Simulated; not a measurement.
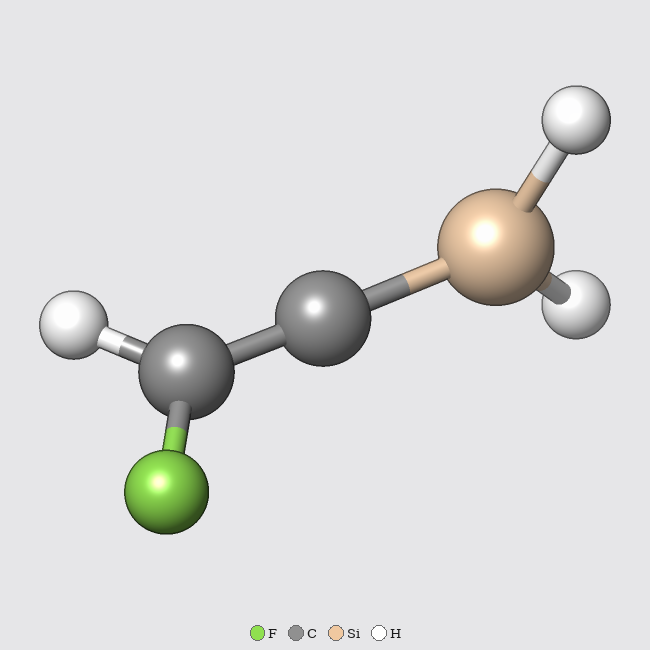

The geometry was computed by an optimisation with PBE-D4/def2-SVP. No frequency run is at hand to confirm it as a minimum. Method: RKS PBE-D4/def2-SVP.

Estimate the dipole moment.

Answer. 1.61 D.

What is the dispersion correction?

Answer. −11.8 kJ/mol.

The run behind this (7 atoms in its input) took 15 s on 2 threads of Arm Neoverse V1. The host was shared, and the program was a development build.
